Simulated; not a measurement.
**Ca on Cu(100): change of the work function**

Wanted: Δφ(θ) for Ca/Cu(100), starting from the hollow site.

Program: an electronic-structure code. Level of theory: plane-wave DFT, PBE, built-in PAW. Results are calculated unless marked as measured.

## (1) Starting point

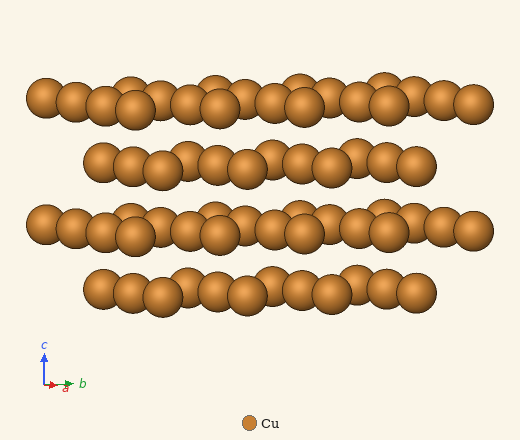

Start, viewed from the side, with the c axis up; copper orange. 3×4×1 cells are drawn. Some periodic images of atoms are drawn too.

The cell holds 4 atoms: 4 Cu. Its edges and angles: a = 2.553 Å, b = 2.553 Å, c = 23.415 Å, α = 90.0°, β = 90.0°, γ = 90.0°. Vacuum lies along c.

## (2) The clean slab

The bare slab comes first, as the zero from which every change is counted. The two lowest layers are held at bulk places and the upper ones relax. The dipole correction removes the false field that a one-sided slab makes across the periodic vacuum, so each face gets a flat vacuum level of its own.

Input file input.yaml:

```yaml
crystal:
  lattice:
    - [2.5526554801, 0.0, 0.0]
    - [0.0, 2.5526554801, 0.0]
    - [0.0, 0.0, 23.415]
  atoms:
    - { symbol: Cu, position: [0.5, 0.5, 0.3843689942] }
    - { symbol: Cu, position: [0.0, 0.0, 0.4614563314] }
    - { symbol: Cu, position: [0.5, 0.5, 0.5385436686] }
    - { symbol: Cu, position: [0.0, 0.0, 0.6156310058] }
kpoints:
  mp_grid: { grid: [12, 12, 1] }
hamiltonian:
  xc: pbe
scf:
  occupations: { method: fermi_dirac, width: 0.1 }
  convergence: { dr2_threshold: 1.0e-08 }
efield:
  axis: 3
  dipole_correction: true
  ramp_position: 0.97
  ramp_width: 0.06
relax:
  f_tol: 0.02
  max_steps: 60
  constraints: [{ sites: [0, 1] }]
output:
  write_potential: true
  write_density: true
  volumetric_format: npy
```

Launch:

```console
$ dft run input.yaml --threads 4 --pin off --max-ram 16384MiB --backend cpu --events-out ev --progress --plain --runs-dir out
```

Numbers of over 12 decimals in the logs are rounded to 6 here.

Output:

```text
Engine: dft, aarch64-unknown-linux-gnu
Pseudopotentials: kind: paw
Pseudopotential: Cu, paw, valence charge 19, recommended cutoff 420 eV (normal), Cu.paw
Functional definition: PBE
  parameter kappa = 0.804
  parameter beta = 0.066725
  exchange = pbe_x(kappa = kappa, mu = beta*pi^2/3)
  correlation = pbe_c(beta = beta)
Crystal: 4 atoms, lattice volume = 152.573 Å³
Basis set: ecut = 420 eV, 3011 PW (Γ), exchange–correlation on 36×36×320 points (8 copies of the dense FFT grid, shifted against one another)
Bands: 46, of which v1, the nominal top of the filled ones, is band 38 counted from 1 (37 counted from 0)
Symmetry: 8 space group operations
k-points: 28 of 144
Non-local potential: Cu, projectors of the file, l = 0: 3, l = 1: 2, l = 2: 3, l = 3: 1
PAW form: soft (Blöchl's): semilocal exchange-correlation on the pseudo side does not see the compensation charge
PAW one-centre angular grid: Cu, 590 points (default); XC on 64 Gauss nodes
Initial density: superposition of atomic densities (neutral atoms: chi_scale 0, normalization atom), corrected by the library's trained network
Initial wavefunctions: pseudopotential atomic-orbital guess
Functional: x = pbe(κ = 0.804, μ = 0.219515), c = pbe(β = 0.066725)
SCF iter   1: F=—  HF=-26499.487320 eV  |F-HF|=—  |Δ(HF+E_count)|=         —  Δρ=1.44e-3  dr2=1.11e-2  ethr=1.77e-3  p=-0.000 e·Å  D=-7.17e-15 V/Å  ΔV_dip=0.00 eV  dr2_dipole=9.36e-9  V_vac-E_F(+/−)=4.49/4.49 eV  ⟨swp⟩=8.7  Hψ=5648  notcnv=0  defer=4
efield: sawtooth ramp at fractional position 0.9700 (set: `efield.ramp_position`, or a place that a band, a saddle search or an elastic batch's reference lends), width 0.0600; the density the first Hamiltonian is built on has a dipole p = -0.000 e·Å; the dipole correction subtracts the counter field D = -7.17e-15 V/Å, which shifts the + side's vacuum level by +0.00 eV against the − side's; the planar-averaged density in the ramp window peaks in size at 3.2e-5 e/Å³
preconditioner: auto → LDOS  [metal: Δε(μ)=0.060 eV  Ē_g=8.062 eV  σ=0.100 eV  W_gap=0.15  n_scr=18 (ndim 8)  ℏωp=19.9 eV  f_vac=0.639  D(μ)=1.29/eV (n_scr^D=8)  β→1.0]
SCF iter   2: F=—  HF=-26499.492234 eV  |F-HF|=—  |Δ(HF+E_count)|=   4.91e-3  Δρ=1.83e-3  dr2=4.23e-3  ethr=1.46e-5  p=-0.000 e·Å  D=-6.15e-6 V/Å  ΔV_dip=0.00 eV  dr2_dipole=8.99e-8  V_vac-E_F(+/−)=4.58/4.58 eV  ⟨swp⟩=2.9  Hψ=2867  notcnv=0  defer=39
SCF iter   3: F=—  HF=-26499.491934 eV  |F-HF|=—  |Δ(HF+E_count)|=   3.00e-4  Δρ=1.46e-3  dr2=1.64e-3  ethr=5.57e-6  p=-0.000 e·Å  D=-3.99e-5 V/Å  ΔV_dip=0.00 eV  dr2_dipole=2.09e-7  V_vac-E_F(+/−)=4.57/4.57 eV  ⟨swp⟩=2.5  Hψ=2210  notcnv=0  defer=39
SCF iter   4: F=—  HF=-26499.491508 eV  |F-HF|=—  |Δ(HF+E_count)|=   4.25e-4  Δρ=1.91e-4  dr2=1.24e-4  ethr=2.16e-6  p=0.000 e·Å  D=2.29e-5 V/Å  ΔV_dip=-0.00 eV  dr2_dipole=3.76e-9  V_vac-E_F(+/−)=4.57/4.57 eV  ⟨swp⟩=2.0  Hψ=1832  notcnv=0  defer=39
SCF iter   5: F=—  HF=-26499.491515 eV  |F-HF|=—  |Δ(HF+E_count)|=   6.70e-6  Δρ=1.10e-4  dr2=2.44e-5  ethr=1.63e-7  p=-0.000 e·Å  D=-1.13e-5 V/Å  ΔV_dip=0.00 eV  dr2_dipole=1.49e-9  V_vac-E_F(+/−)=4.58/4.58 eV  ⟨swp⟩=2.1  Hψ=1761  notcnv=0  defer=39
SCF iter   6: F=—  HF=-26499.491522 eV  |F-HF|=—  |Δ(HF+E_count)|=   7.00e-6  Δρ=1.05e-4  dr2=1.04e-5  ethr=3.21e-8  p=0.000 e·Å  D=2.18e-5 V/Å  ΔV_dip=-0.00 eV  dr2_dipole=1.22e-8  V_vac-E_F(+/−)=4.58/4.58 eV  ⟨swp⟩=2.0  Hψ=1843  notcnv=0  defer=39
SCF iter   7: F=—  HF=-26499.491515 eV  |F-HF|=—  |Δ(HF+E_count)|=   7.04e-6  Δρ=2.78e-5  dr2=8.10e-7  ethr=1.37e-8  p=0.000 e·Å  D=4.93e-6 V/Å  ΔV_dip=-0.00 eV  dr2_dipole=2.35e-11  V_vac-E_F(+/−)=4.58/4.58 eV  ⟨swp⟩=2.1  Hψ=1733  notcnv=0  defer=39
SCF iter   8: F=—  HF=-26499.491526 eV  |F-HF|=—  |Δ(HF+E_count)|=   1.13e-5  Δρ=2.01e-5  dr2=4.10e-7  ethr=1.07e-9  p=0.000 e·Å  D=3.53e-6 V/Å  ΔV_dip=-0.00 eV  dr2_dipole=2.39e-9  V_vac-E_F(+/−)=4.58/4.58 eV  ⟨swp⟩=2.0  Hψ=1851  notcnv=0  defer=39
SCF iter   9: F=—  HF=-26499.491526 eV  |F-HF|=—  |Δ(HF+E_count)|=   1.27e-7  Δρ=8.58e-6  dr2=8.09e-8  ethr=5.39e-10  p=0.000 e·Å  D=5.33e-7 V/Å  ΔV_dip=-0.00 eV  dr2_dipole=3.71e-10  V_vac-E_F(+/−)=4.58/4.58 eV  ⟨swp⟩=2.0  Hψ=1812  notcnv=0  defer=39
SCF iter  10: F=-26499.491526 eV  HF=-26499.491526 eV  |F-HF|=5.55e-8  |Δ(HF+E_count)|=   3.77e-8  Δρ=1.16e-6  dr2=1.64e-9  ethr=1.32e-11  p=0.000 e·Å  D=2.47e-7 V/Å  ΔV_dip=-0.00 eV  dr2_dipole=7.83e-12  V_vac-E_F(+/−)=4.58/4.58 eV  ⟨swp⟩=8.1  Hψ=9194  notcnv=0
SCF 1 converged in 10 iterations: F = -26499.491526 eV  dr2 = 1.64e-9
  greatest PAW one-centre occupation: 1.000 electrons in one spin orbital (limit 2), on the Cu atom at site 3 (counted from 0), in its partial waves of l = 0
relax step   1: F+E_penalty+E_count = -26499.49152650 eV  Δ(F+E_penalty+E_count) = +0.000e0 eV  max|allowed force component| = 2.181e-1 eV/Å  Δτ_max = 0.0000 Å  (10 SCF iters, accepted)
Initial density: handed on by an earlier stage of this run
Initial wavefunctions: those handed on with the density
iter 1 solved again at ethr=4.94e-7 eV; its pass at ethr=3.10e-3 eV (dr2=3.76e-4 eV) is discarded
SCF iter   1: F=—  HF=-26499.493642 eV  |F-HF|=—  |Δ(HF+E_count)|=         —  Δρ=7.18e-4  dr2=3.81e-4  ethr=4.94e-7  p=0.000 e·Å  D=6.55e-7 V/Å  ΔV_dip=-0.00 eV  dr2_dipole=5.33e-7  V_vac-E_F(+/−)=4.58/4.58 eV  ⟨swp⟩=2.8  Hψ=4247  notcnv=0  defer=52
efield: sawtooth ramp at fractional position 0.9700 (set: `efield.ramp_position`, or a place that a band, a saddle search or an elastic batch's reference lends), width 0.0600; the density the first Hamiltonian is built on has a dipole p = 0.000 e·Å; the dipole correction subtracts the counter field D = 6.55e-7 V/Å, which shifts the + side's vacuum level by -0.00 eV against the − side's; the planar-averaged density in the ramp window peaks in size at 2.3e-5 e/Å³
preconditioner: auto → LDOS  [metal: Δε(μ)=0.090 eV  Ē_g=8.129 eV  σ=0.100 eV  W_gap=0.22  n_scr=18 (ndim 8)  ℏωp=19.9 eV  f_vac=0.638  D(μ)=1.28/eV (n_scr^D=8)  β→1.0]
SCF iter   2: F=—  HF=-26499.493463 eV  |F-HF|=—  |Δ(HF+E_count)|=   1.80e-4  Δρ=1.93e-4  dr2=8.92e-5  ethr=4.94e-7  p=0.000 e·Å  D=2.69e-4 V/Å  ΔV_dip=-0.01 eV  dr2_dipole=1.27e-5  V_vac-E_F(+/−)=4.58/4.58 eV  ⟨swp⟩=2.1  Hψ=2198  notcnv=0  defer=52
SCF iter   3: F=—  HF=-26499.493458 eV  |F-HF|=—  |Δ(HF+E_count)|=   4.73e-6  Δρ=1.84e-4  dr2=3.53e-5  ethr=1.17e-7  p=0.000 e·Å  D=1.03e-4 V/Å  ΔV_dip=-0.00 eV  dr2_dipole=5.88e-7  V_vac-E_F(+/−)=4.58/4.58 eV  ⟨swp⟩=2.0  Hψ=1859  notcnv=0  defer=52
SCF iter   4: F=—  HF=-26499.493455 eV  |F-HF|=—  |Δ(HF+E_count)|=   2.82e-6  Δρ=9.12e-5  dr2=8.65e-6  ethr=4.64e-8  p=0.000 e·Å  D=1.63e-4 V/Å  ΔV_dip=-0.00 eV  dr2_dipole=1.04e-7  V_vac-E_F(+/−)=4.58/4.58 eV  ⟨swp⟩=2.0  Hψ=1849  notcnv=0  defer=52
SCF iter   5: F=—  HF=-26499.493458 eV  |F-HF|=—  |Δ(HF+E_count)|=   3.12e-6  Δρ=2.20e-5  dr2=5.03e-7  ethr=1.14e-8  p=0.000 e·Å  D=1.56e-4 V/Å  ΔV_dip=-0.00 eV  dr2_dipole=1.16e-8  V_vac-E_F(+/−)=4.58/4.58 eV  ⟨swp⟩=2.0  Hψ=1786  notcnv=0  defer=52
SCF iter   6: F=—  HF=-26499.493458 eV  |F-HF|=—  |Δ(HF+E_count)|=   2.31e-7  Δρ=1.23e-5  dr2=1.50e-7  ethr=6.62e-10  p=0.000 e·Å  D=1.63e-4 V/Å  ΔV_dip=-0.00 eV  dr2_dipole=2.72e-9  V_vac-E_F(+/−)=4.58/4.58 eV  ⟨swp⟩=2.0  Hψ=1850  notcnv=0  defer=52
SCF iter   7: F=-26499.493458 eV  HF=-26499.493458 eV  |F-HF|=7.91e-9  |Δ(HF+E_count)|=   8.22e-8  Δρ=2.24e-6  dr2=5.36e-9  ethr=1.32e-11  p=0.000 e·Å  D=1.65e-4 V/Å  ΔV_dip=-0.00 eV  dr2_dipole=5.96e-12  V_vac-E_F(+/−)=4.58/4.58 eV  ⟨swp⟩=8.1  Hψ=9402  notcnv=0
SCF 2 converged in 7 iterations: F = -26499.493458 eV  dr2 = 5.36e-9
  greatest PAW one-centre occupation: 1.000 electrons in one spin orbital (limit 2), on the Cu atom at site 0 (counted from 0), in its partial waves of l = 0
relax step   2: F+E_penalty+E_count = -26499.49345845 eV  Δ(F+E_penalty+E_count) = -1.932e-3 eV  max|allowed force component| = 1.395e-1 eV/Å  Δτ_max = 0.0117 Å  (7 SCF iters, accepted)
SCF iter   1: F=—  HF=-26499.495296 eV  |F-HF|=—  |Δ(HF+E_count)|=         —  Δρ=1.19e-3  dr2=9.92e-4  ethr=1.36e-5  p=0.000 e·Å  D=1.65e-4 V/Å  ΔV_dip=-0.00 eV  dr2_dipole=3.18e-9  V_vac-E_F(+/−)=4.58/4.58 eV  ⟨swp⟩=3.2  Hψ=3121  notcnv=0  defer=52
efield: sawtooth ramp at fractional position 0.9700 (set: `efield.ramp_position`, or a place that a band, a saddle search or an elastic batch's reference lends), width 0.0600; the density the first Hamiltonian is built on has a dipole p = 0.000 e·Å; the dipole correction subtracts the counter field D = 1.65e-4 V/Å, which shifts the + side's vacuum level by -0.00 eV against the − side's; the planar-averaged density in the ramp window peaks in size at 2.2e-5 e/Å³
preconditioner: auto → LDOS  [metal: Δε(μ)=0.088 eV  Ē_g=8.129 eV  σ=0.100 eV  W_gap=0.21  n_scr=18 (ndim 8)  ℏωp=19.9 eV  f_vac=0.638  D(μ)=1.29/eV (n_scr^D=8)  β→1.0]
SCF iter   2: F=—  HF=-26499.494825 eV  |F-HF|=—  |Δ(HF+E_count)|=   4.71e-4  Δρ=3.85e-4  dr2=2.55e-4  ethr=1.31e-6  p=0.000 e·Å  D=5.86e-4 V/Å  ΔV_dip=-0.01 eV  dr2_dipole=3.47e-5  V_vac-E_F(+/−)=4.57/4.58 eV  ⟨swp⟩=2.0  Hψ=2546  notcnv=0  defer=52
SCF iter   3: F=—  HF=-26499.494799 eV  |F-HF|=—  |Δ(HF+E_count)|=   2.58e-5  Δρ=4.05e-4  dr2=1.71e-4  ethr=3.36e-7  p=0.000 e·Å  D=4.58e-4 V/Å  ΔV_dip=-0.01 eV  dr2_dipole=3.20e-6  V_vac-E_F(+/−)=4.57/4.58 eV  ⟨swp⟩=2.2  Hψ=2080  notcnv=0  defer=52
SCF iter   4: F=—  HF=-26499.494776 eV  |F-HF|=—  |Δ(HF+E_count)|=   2.40e-5  Δρ=6.85e-5  dr2=6.36e-6  ethr=2.25e-7  p=0.000 e·Å  D=4.56e-4 V/Å  ΔV_dip=-0.01 eV  dr2_dipole=2.49e-7  V_vac-E_F(+/−)=4.57/4.58 eV  ⟨swp⟩=2.0  Hψ=1803  notcnv=0  defer=52
SCF iter   5: F=—  HF=-26499.494796 eV  |F-HF|=—  |Δ(HF+E_count)|=   2.04e-5  Δρ=2.59e-5  dr2=9.69e-7  ethr=8.37e-9  p=0.000 e·Å  D=4.76e-4 V/Å  ΔV_dip=-0.01 eV  dr2_dipole=9.11e-8  V_vac-E_F(+/−)=4.57/4.58 eV  ⟨swp⟩=2.9  Hψ=1992  notcnv=0  defer=52
SCF iter   6: F=—  HF=-26499.494796 eV  |F-HF|=—  |Δ(HF+E_count)|=   1.95e-7  Δρ=7.49e-6  dr2=6.43e-8  ethr=1.27e-9  p=0.000 e·Å  D=4.75e-4 V/Å  ΔV_dip=-0.01 eV  dr2_dipole=4.70e-9  V_vac-E_F(+/−)=4.57/4.58 eV  ⟨swp⟩=2.0  Hψ=1717  notcnv=0  defer=52
SCF iter   7: F=—  HF=-26499.494796 eV  |F-HF|=—  |Δ(HF+E_count)|=   2.25e-7  Δρ=3.81e-6  dr2=1.47e-8  ethr=1.32e-11  p=0.000 e·Å  D=4.89e-4 V/Å  ΔV_dip=-0.01 eV  dr2_dipole=1.12e-10  V_vac-E_F(+/−)=4.57/4.58 eV  ⟨swp⟩=9.8  Hψ=9018  notcnv=0
SCF iter   8: F=—  HF=-26499.494796 eV  |F-HF|=—  |Δ(HF+E_count)|=   7.59e-8  Δρ=3.61e-6  dr2=1.52e-8  ethr=1.32e-11  p=0.000 e·Å  D=4.94e-4 V/Å  ΔV_dip=-0.01 eV  dr2_dipole=3.72e-10  V_vac-E_F(+/−)=4.57/4.58 eV  ⟨swp⟩=9.1  Hψ=8386  notcnv=0
SCF iter   9: F=-26499.494796 eV  HF=-26499.494796 eV  |F-HF|=1.08e-9  |Δ(HF+E_count)|=   1.26e-8  Δρ=1.23e-6  dr2=2.58e-9  ethr=1.32e-11  p=0.000 e·Å  D=4.96e-4 V/Å  ΔV_dip=-0.01 eV  dr2_dipole=1.01e-10  V_vac-E_F(+/−)=4.57/4.58 eV  ⟨swp⟩=6.8  Hψ=8438  notcnv=0
SCF 3 converged in 9 iterations: F = -26499.494796 eV  dr2 = 2.58e-9
relax step   3: F+E_penalty+E_count = -26499.49479638 eV  Δ(F+E_penalty+E_count) = -1.338e-3 eV  max|allowed force component| = 2.096e-3 eV/Å  Δτ_max = 0.0196 Å  (9 SCF iters, accepted)
NSCF: frozen V_eff on 28 k-points
the band table was solved once a step of the walk had ended and its energy, with any forces and stress, was formed, with the checks that follow a solve (6803 applications of the Hamiltonian). They found nothing against the state; the energy, forces and stress were not computed again (output.eigenvalues in the input reference)
WARN: The output density's exchange-correlation potential varies sharply where the density is thin. Do not read a vacuum level from v_tot or v_xc, or from such a field of the output density. On a cell that repeats whose density bears no net charge and no dipole along the vacuum's axis use v_es (v_loc + v_h of the components); under efield.dipole_correction with no amplitude use v_es + v_field, which holds any externa [...]
SCF converged after 9 iterations
Free energy (F): -26499.494796 eV
Harris-Foulkes:  -26499.494796 eV  (|F-HF|=1.08e-9)
Internal energy: -26499.450325 eV  (E = F + TS)
E sigma→0 (E₀):  -26499.472561 eV
Entropy (-TS):   -0.044472 eV (-11.118 meV/atom)
Fermi energy:    2.077824 eV
Dipole field:    D = 0.000480 V/Å  (p = 0.000405 e·Å, saw-weighted, corrected)
Work function:   Φ+ = 4.5707 eV   Φ− = 4.5819 eV
Levels:          The Fermi level and band energies are counted from a zero that moves with the ramp; work functions are not
--- Per-component energies (eV) ---
  E_band       = -2536.166481
  E_kinetic    = 1198.309528
  E_local      = -168854.316736  (includes V_loc(G=0)·N_el)
  E_nonlocal   = 1567.140432
  E_hartree    = 82915.850747
  E_xc         = -355.051919
  E_vxc        = -457.887175  (∫ρ·V_xc dr)
  E_paw        = -6658.907342  (= ΣΔE_a)
  E_vpaw       = -1821.114881  (= ΣTr[D̂ρ^β])
  E_aug_tail   = 0.001125  (compensation charges beyond the density's cutoff)
  E_efield     = 0.000000  (sawtooth field / dipole correction)
  E_vefield    = -0.000313  (∫n·V_field dr)
  E_ewald      = 63687.523840
  E_smearing   = -0.044472  (= −TS)
  E_closure    = -0.000000  (closes the sum)
  Σ components = -26499.494796   (vs F -26499.494796, Δ=0.00e0)
--- Forces (eV/Å), atoms counted from 1 ---
  atom   1  Cu     0.00000000     0.00000000     0.10441413
  atom   2  Cu    -0.00000000     0.00000000    -0.10661282
  atom   3  Cu     0.00000000     0.00000000     0.00010979
  atom   4  Cu     0.00000000     0.00000000     0.00209603
  max |Σ_I F_I| component: 7.12e-6 eV/Å
--- Band table (eV; the first three rows and the last of 28) ---
  k-point 0: bands = [... 34 lower, 0.3997, 0.6183, 0.6474, 0.6474, 0.6479, 1.6164, 3.1949, 6.4525, ... 4 higher]
  k-point 1: bands = [... 34 lower, 0.4671, 0.5052, 0.5494, 0.6055, 0.6780, 1.9009, 3.5303, 6.6065, ... 4 higher]
  k-point 2: bands = [... 34 lower, 0.4625, 0.4862, 0.5546, 0.6159, 0.6727, 2.5350, 4.3478, 7.0666, ... 4 higher]
  k-point 27: bands = [... 34 lower, 1.0039, 1.0231, 4.5597, 4.5597, 6.7457, 6.7457, 9.5125, 9.5174, ... 4 higher]
--- Relaxed structure (3 steps of the walk, 3 accepted, 0 SCFs on fresh bases) ---
  F+E_penalty+E_count = -26499.49479638 eV   max|allowed force component| = 2.096e-3 eV/Å
  atoms:
    - { symbol: Cu, position: [0.5, 0.5, 0.384369] }
    - { symbol: Cu, position: [0.0, 0.0, 0.461456] }
    - { symbol: Cu, position: [0.5, 0.5, 0.539882] }
    - { symbol: Cu, position: [0, 0.0, 0.615758] }
```

The job ended after 18 s (4 threads of Arm Neoverse V1, shared host; peak memory 0.51 GiB; 69 s of CPU time).

The steps of the relaxation:

| step | energy less that of the first step (eV) | largest force component (eV/Å) |
| --- | --- | --- |
| 1 | 0.0000 | 0.2181 |
| 2 | -0.0019 | 0.1395 |
| 3 | -0.0033 | 0.0021 |

The run keeps the 8 symmetry operations that it works with, so distortions that break them were not tested.

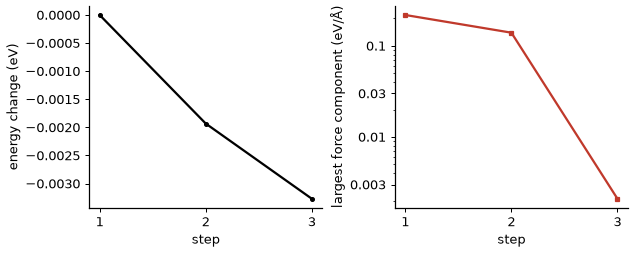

Energy and largest force along the relaxation.

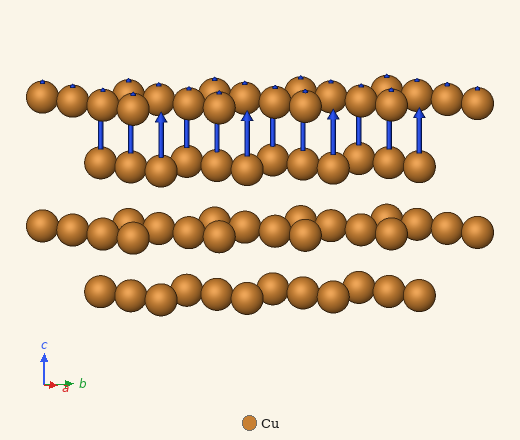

Displacements in the relaxation, exaggerated; the longest in the cell stands for 0.03 Å. 3×4×1 cells are drawn. Some periodic images of atoms are drawn too.

The atoms that moved most (Å):

| atom | dx | dy | dz | length |
| --- | --- | --- | --- | --- |
| Cu3 | 0.000 | 0.000 | 0.031 | 0.031 |

Final coordinates:

```xyz
4
Lattice="2.5527 0.0000 0.0000 0.0000 2.5527 0.0000 0.0000 0.0000 23.4150" Properties=species:S:1:pos:R:3
Cu    1.2763    1.2763    9.0000
Cu    0.0000    0.0000   10.8050
Cu    1.2763    1.2763   12.6413
Cu    0.0000    0.0000   14.4180
```

Numbers from this step:

```
energy at zero smearing   : -26499.4726 eV
work function, upper face : 4.571 eV
dipole along the normal   : 4.05e-4 e·Å
```

Running mean over 1.805 Å of the planar mean; the ramp of the sawtooth is left out. The electron's electrostatic potential energy less the Fermi level by z:

| z (Å) | electron's electrostatic potential energy less the Fermi level (eV) |
| --- | --- |
| 4 | 4.58 |
| 6 | 4.54 |
| 8 | -1.44 |
| 10 | -8.72 |
| 12 | -8.55 |
| 14 | -8.80 |
| 16 | 3.08 |
| 18 | 4.56 |
| 20 | 4.57 |

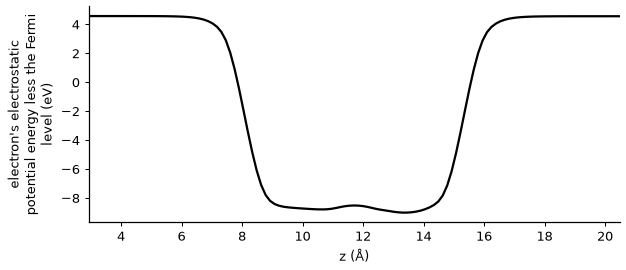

Electron's electrostatic potential energy less the Fermi level against z.

The relaxation took 3 steps and lowered the energy by 0.0033 eV; the largest force on the free atoms ends at 0.0021 eV/Å.

The work function of the upper face is 4.57 eV.

(Part 1 of 4 ends here.)

[Logs are printed without paths, hosts, clocks, repeated set-up lines and the standing remarks that a program may print on its own settings, such as how far it seeks lower states.]

[Hosts, paths, dates, database ids (printed as entryN), source tags and the programs' standing remarks are cut or masked in the printed files.]

[Maps of the electrostatic potential energy from the program leave out the sawtooth potential of an applied field or a dipole correction, so their vacuum need not be flat; planar profiles and work functions include it.]
